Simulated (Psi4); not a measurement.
**CH2FNOSn (SMILES O=C=[N][SnH2][F]): PBE/def2-SVP (core potential, sweep point 2)**

What is the vertical singlet–triplet gap of CH2FNOSn at PBE/def2-SVP (core potential, sweep point 2)? 

The calculation is run with Psi4 1.11.

## Step 1: The molecule

CH2FNOSn: 7 atoms, total charge 0, spin state singlet. As SMILES, `O=C=[N][SnH2][F]`. The coordinates come from a PBE0-D4/def2-TZVP relaxation. This is one conformer, not always the lowest.

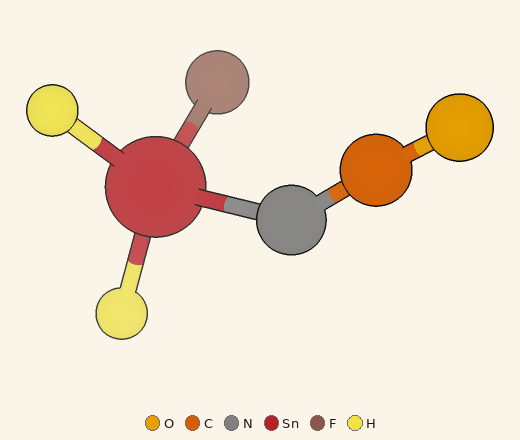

Viewed from a chosen angle; oxygen amber, carbon orange, nitrogen grey, tin red, fluorine brown, hydrogen yellow.

## Step 2: A single-point energy at PBE/def2-SVP (core potential, sweep point 2)

Input file input.dat:

```
memory 1.6 GB

molecule molecule1 {
  0 1
  O     -0.41895228    -5.42219117    -1.76046886
  C     -0.22960172    -3.60332977    -0.53630427
  N     -0.03949528    -1.81073557     0.84924292
  Sn     0.29744289     1.94944147     0.60187777
  F     -1.65747878     2.85348645    -2.30565484
  H     -1.16898458     3.20516448     3.14677194
  H      3.33309894     2.69947377    -0.08163617
  units bohr
  symmetry c1
}

set {
  reference rks
  puream true
  scf_type pk
  dft_radial_points 99
  dft_spherical_points 590
}

energy_value, wavefunction = energy("pbe/def2-SVP", return_wfn=True)
```

The run is started by

```sh
psi4 -i input.dat -o output.dat -n 1
```

output.dat:

```text
[...]
    !!!  WARNING: ECP capability is in beta. Please check occupations closely.  !!!
[...]
  Running in c1 symmetry.
[...]
  Nuclear repulsion =  244.264027256676428
[...]
  Multiplicity = 1
[...]
  Nalpha       = 27
  Nbeta        = 27
[...]
    Number of basis functions: 92
[...]
   @RKS iter   1:  -482.59986117820193   -1.16006e+00   1.01072e-02 ADIIS/DIIS
[...]
   @RKS iter  11:  -482.96474527120415   -6.10714e-09   1.04845e-07 DIIS
[...]
    Orbital Energies [Eh]
    ---------------------
    Doubly Occupied:
       1A    -24.221496     2A    -18.797853     3A    -14.009277
       4A    -10.016032     5A     -4.943177     6A     -3.326264
       7A     -3.324624     8A     -3.321616     9A     -1.041799
      10A     -1.001618    11A     -0.994316    12A     -0.988359
      13A     -0.986930    14A     -0.985773    15A     -0.951836
      16A     -0.833813    17A     -0.532567    18A     -0.438971
      19A     -0.413740    20A     -0.409577    21A     -0.401212
      22A     -0.354082    23A     -0.352334    24A     -0.317156
      25A     -0.302523    26A     -0.268175    27A     -0.258805
[...]
  @RKS Final Energy:  -482.96474527120415
   => Energetics <=
    Nuclear Repulsion Energy =            244.2640272566764281
    One-Electron Energy =               -1231.5437897202534714
    Two-Electron Energy =                 554.2240427678598280
    DFT Exchange-Correlation Energy =     -49.9090255754868934
    Empirical Dispersion Energy =           0.0000000000000000
    VV10 Nonlocal Energy =                  0.0000000000000000
    Total Energy =                       -482.9647452712041513
[...]
 Multipole Moments:
 ------------------------------------------------------------------------------------
     Multipole            Electronic (a.u.)      Nuclear  (a.u.)        Total (a.u.)
 ------------------------------------------------------------------------------------
 L = 1.  Multiply by 2.5417464519 to convert [e a0] to [Debye]
 Dipole X            :         10.7581942          -10.1364925            0.6217018
 Dipole Y            :         44.9869262          -44.1110156            0.8759106
 Dipole Z            :         19.2235252          -18.3843947            0.8391305
 Magnitude           :                                                    1.3630379
[...]
```

Wall time 21 s (1 thread of Intel Xeon Platinum 8259CL at 2.50GHz (Skylake/Cascade Lake), shared host); peak memory 0.74 GiB.

## Step 3: The triplet

Input file calc.in:

```
memory 1600 mb

molecule system {
  0 3
  O     -0.41895228    -5.42219117    -1.76046886
  C     -0.22960172    -3.60332977    -0.53630427
  N     -0.03949528    -1.81073557     0.84924292
  Sn     0.29744289     1.94944147     0.60187777
  F     -1.65747878     2.85348645    -2.30565484
  H     -1.16898458     3.20516448     3.14677194
  H      3.33309894     2.69947377    -0.08163617
  units au
  symmetry c1
}

set {
  reference            uks
  puream               true
  scf_type             pk
  dft_radial_points    99
  dft_spherical_points 590
  maxiter              100
}

energy("pbe/def2-SVP")
print_variables()
```

The run is started by

```sh
psi4 calc.in calc.out -n 1
```

calc.out:

```text
[...]
    !!!  WARNING: ECP capability is in beta. Please check occupations closely.  !!!
[...]
  Running in c1 symmetry.
[...]
  Nuclear repulsion =  244.264027256676428
[...]
  Multiplicity = 3
[...]
  Nalpha       = 28
  Nbeta        = 26
[...]
    Number of basis functions: 92
[...]
   @UKS iter   1:  -482.36917689475933   -9.29371e-01   1.00968e-02 ADIIS/DIIS
[...]
   @UKS iter  15:  -482.76051821543490   -1.72770e-09   8.34073e-07 DIIS
[...]
   @S^2 Observed:                2.005945474E+00
[...]
    Orbital Energies [Eh]
    ---------------------
    Alpha Occupied:
       1A    -24.211333     2A    -18.839254     3A    -14.049113
       4A    -10.028926     5A     -4.910779     6A     -3.293643
       7A     -3.291916     8A     -3.290618     9A     -1.037904
      10A     -1.024821    11A     -0.968115    12A     -0.960523
      13A     -0.956858    14A     -0.956098    15A     -0.931822
      16A     -0.870089    17A     -0.538931    18A     -0.471159
      19A     -0.450454    20A     -0.438586    21A     -0.415933
      22A     -0.361417    23A     -0.349447    24A     -0.316726
      25A     -0.310327    26A     -0.302387    27A     -0.293867
      28A     -0.069720
    Alpha Virtual:
[...]
  @UKS Final Energy:  -482.76051821543490
   => Energetics <=
    Nuclear Repulsion Energy =            244.2640272566764281
    One-Electron Energy =               -1231.4737897259424244
    Two-Electron Energy =                 554.3521271873717069
    DFT Exchange-Correlation Energy =     -49.9028829335405533
    Empirical Dispersion Energy =           0.0000000000000000
    VV10 Nonlocal Energy =                  0.0000000000000000
    Total Energy =                       -482.7605182154348995
[...]
 Multipole Moments:
 ------------------------------------------------------------------------------------
     Multipole            Electronic (a.u.)      Nuclear  (a.u.)        Total (a.u.)
 ------------------------------------------------------------------------------------
 L = 1.  Multiply by 2.5417464519 to convert [e a0] to [Debye]
 Dipole X            :         10.6610274          -10.1364925            0.5245349
 Dipole Y            :         44.2014994          -44.1110156            0.0904837
 Dipole Z            :         19.0810233          -18.3843947            0.6966286
 Magnitude           :                                                    0.8767073
[...]
```

Run time: 38 s. Hardware: 1 thread of Intel Xeon Platinum 8259CL at 2.50GHz (Skylake/Cascade Lake), shared host; peak memory 0.74 GiB.

## Step 4: Summary of results

At PBE/def2-SVP (core potential, sweep point 2):

```
                                        quantity          value
                           singlet: total energy  -482.96475 Eh
                          singlet: dipole moment         3.46 D
                            singlet: HOMO energy       -7.04 eV
                            singlet: LUMO energy       -1.70 eV
                          singlet: HOMO–LUMO gap        5.35 eV
                           triplet: total energy  -482.76052 Eh
                          triplet: dipole moment         2.23 D
     triplet: HOMO energy (highest over α and β)       -1.90 eV
                                   triplet: ⟨S²⟩          2.006
vertical energy of the triplet above the singlet       5.557 eV
```

**Reading.** At this shape the triplet lies 5.56 eV (128 kcal/mol) above the singlet.
